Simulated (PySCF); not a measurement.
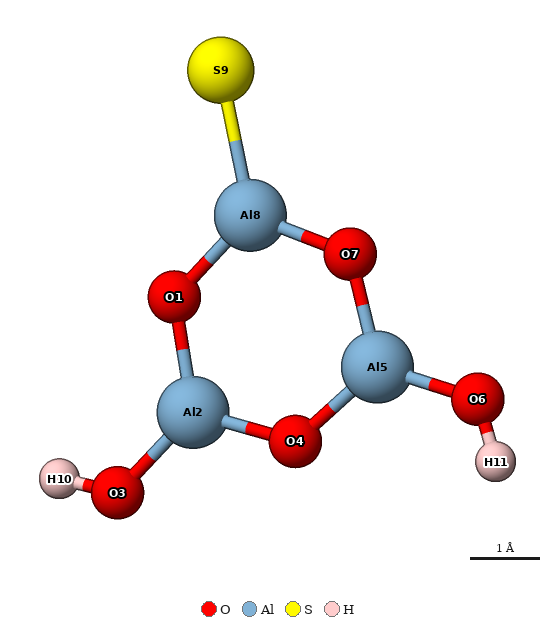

The structure as given in the input (ball-and-stick view, seen at an oblique angle; atoms are numbered from 1 in the order of the input). Sticks mark near contacts. Bond lengths as drawn: Al–O 1.69 to 1.71 Å, Al–S 2.17 Å and H–O 0.96 Å.

Al$_{3}$H$_{2}$SO$_{5}$: EPR calculation

The run: EPR calculation of Al$_{3}$H$_{2}$SO$_{5}$, multiplicity 2, SMILES [OH][Al]1[O][Al]([OH])[O][Al]([S])[O]1. Method and program: UKS BHandHLYP, IGLO-III on Al O S, pcH-1 on H, non-relativistic, mean-field spin-orbit, GIAO (PySCF 2.14.0).

## The input
```
{"job": {"kind": "epr", "xc": "BHandHLYP"}, "charge": 0, "multiplicity": 2}
O      0.307107     1.781791     0.111860
Al    -0.252571     0.890837    -1.240643
O     -0.611769     1.586946    -2.738382
O     -0.425449    -0.783391    -0.968653
Al    -0.088095    -1.604781     0.491072
O     -0.278607    -3.268784     0.712670
O      0.470180    -0.598996     1.755315
Al     0.678271     1.088267     1.627756
S      1.367745     2.293565     3.299547
H     -0.530642     2.523926    -2.921746
H     -0.592525    -3.866323     0.032782
```

The first line tells a small driver script what to run in PySCF; the rest is the geometry in Å.

Hardware: 1 CPU thread, shared host.

Run as:
```bash
OMP_NUM_THREADS=1 python <driver script> task.json out
```

## What the program printed
```
UKS, coarse grid
  cycle   1  E = -1502.85636575  |g| = 1.16e+00
  cycle   2  E = -1502.52689773  |g| = 1.51e+00
  cycle   3  E = -1503.33092890  |g| = 6.29e-02
  cycle   4  E = -1503.33195141  |g| = 4.85e-02
  cycle   5  E = -1503.33276179  |g| = 7.93e-03
  cycle   6  E = -1503.33279061  |g| = 2.56e-03
  cycle   7  E = -1503.33279414  |g| = 1.32e-03
  cycle   8  E = -1503.33279373  |g| = 4.37e-04
UKS, final grid
  cycle   1  E = -1503.33286879  |g| = 5.36e-04
  cycle   2  E = -1503.33286871  |g| = 7.31e-04
  cycle   3  E = -1503.33286889  |g| = 3.93e-05
  cycle   4  E = -1503.33286889  |g| = 2.12e-05
E = -1503.33286889 Eh   <S^2> = 0.7547 (exact 0.7500)
g shifts (ppm)      1          2          3
  rmc          -214       -214       -214
  gc            -16         50         43
  oz_so         121      34383     327675
  total        -108      34219     327505
hyperfine (MHz)  atom isotope    a_iso     a_fc   dipolar eigenvalues
    0   17O      -4.41      -4.41     -2.20      1.06      1.14
    1  27Al       1.54       1.54     -0.35     -0.32      0.67
    2   17O       0.02       0.02     -0.11      0.05      0.06
    3   17O       0.08       0.08     -0.06     -0.03      0.09
    4  27Al       1.68       1.68     -0.35     -0.32      0.66
    5   17O       0.00       0.00     -0.09      0.05      0.05
    6   17O      -4.44      -4.44     -2.17      1.04      1.13
    7  27Al     -38.91     -38.91     -2.19     -0.28      2.47
    8   33S      22.07      22.07    -85.44    -83.75    169.19
    9    1H      -0.01      -0.01     -0.31     -0.29      0.60
   10    1H       0.01       0.01     -0.22     -0.21      0.43
```

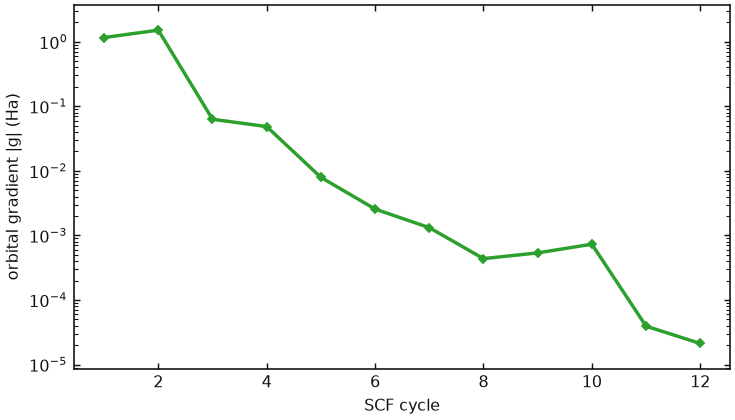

Convergence of the self-consistent field: orbital gradient |g| against the SCF cycle. All cycles printed in the log are drawn one after another.

## Key numbers

| quantity | value |
| --- | --- |
| outcome | converged |
| total energy | −1503.332869 hartree |
| ⟨S²⟩ | 0.755 |
| isotropic g | 2.1229 |
| wall time | 92 s |
| peak memory | 1.6 GiB |

## Notes

Checks after the run noted: orbitally degenerate or nearly so: second-order g, spin-orbit hyperfine and D do not apply.

Hardware used: one thread of Intel Xeon 6975P-C. The machine was shared with other jobs.
